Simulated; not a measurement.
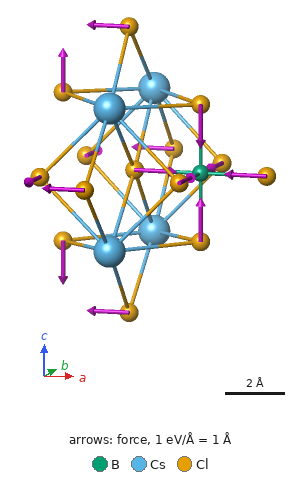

Starting geometry of a crystal of Cs$_{2}$BCl$_{6}$ (a generated structure, set up in Fm-3m) with the computed forces as purple arrows. Style: ball-and-stick. Shown: the atoms within 5.0 Å of the atom that moves most (axes of the conventional cell (4 times the calculation's cell)), slightly off an axis. Lengths and directions refer to the drawn axes.

The start is a swapped structure.

Computed with DFT, PAW plane waves, PBE.

Input
```yaml
crystal:
  lattice:
    - [0.0, 4.955643, 4.955643]
    - [4.955643, 0.0, 4.955643]
    - [4.955643, 4.955643, 0.0]
  atoms:
    - { symbol: B, position: [0.0, 0.0, 0.0] }
    - { symbol: Cs, position: [0.25, 0.25, 0.25] }
    - { symbol: Cs, position: [0.75, 0.75, 0.75] }
    - { symbol: Cl, position: [0.76, 0.24, 0.24] }
    - { symbol: Cl, position: [0.24, 0.76, 0.24] }
    - { symbol: Cl, position: [0.24, 0.76, 0.76] }
    - { symbol: Cl, position: [0.76, 0.24, 0.76] }
    - { symbol: Cl, position: [0.24, 0.24, 0.76] }
    - { symbol: Cl, position: [0.76, 0.76, 0.24] }
  symmetry: { tolerance: 0.0003 }
kpoints:
  mp_grid: { grid: [6, 6, 6], shift: [0, 0, 0] }
magnetization:
  spin_polarized: false
scf:
  occupations: { method: methfessel_paxton, width: 0.0766 }
  lower_state_search: "off"
hamiltonian:
  pseudopotentials: { kind: paw }
  xc: pbe
basis:
  ecutwfc: 420
  fft_grid_basis: typed
relax:
  max_steps: 60
  cell: { p_target: 0.0 }
output:
  forces: true
  stress: true
  eigenvalues: true
  bader: true
  populations: true
  elf: true
  write_potential: true
  volumetric_format: npy
  dos:
    e_range: [-12, 8]
    de: 0.05
    projected: { site_lists: { B: [B], Cl: [Cl], Cs: [Cs] } }
checkpoint:
  read: saved_state
```

Command:
```bash
dft run input.yaml --threads 2 --pin off --max-ram 2560MiB --backend cpu --events-out ev --progress --plain --runs-dir out
```

Question: What follows when this structure is relaxed?

Answer: It isn't relaxed: the largest force vector, on Cl atoms, is 1.54 eV/Å. The atoms end up moving mostly along the starting forces (cosine between the two patterns 1.00). After 5 accepted moves (6 points after the start) the energy has fallen by 178 meV per atom. The largest force component goes from 1.5 to 0.0011 eV/Å. The pressure goes from −2.18 to 0.02 GPa. The SCF was repeated once at an unchanged geometry on a basis and grid sized afresh for the cell, which shifted the energy by 0.5 meV per atom at most. The largest moves relative to the cell, 0.36 Å, are those of Cl4, Cl5, Cl6, Cl7, Cl8 and Cl9. Cl6 goes along +a. Cs and B stay in place. The drawn cell changes as follows: a = b = c 9.911 → 10.395 Å (+4.9 %); the volume changes by +15.4 %. Among the contacts that change: B1–Cl4 2.379 → 2.137 Å, Cs2–Cl4 3.506 → 3.704 Å. Bond angles that change, for instance: Cs2–Cl6–Cs2 176.8° → 165.7°. The space group stays Fm-3m (No. 225). The run took 110 s on 2 threads of Arm Neoverse N1, on a shared host, peak memory 0.68 GiB.

Limits of the set-up: an odd number of electrons was run without spin polarisation, which fails if the electron would localise.
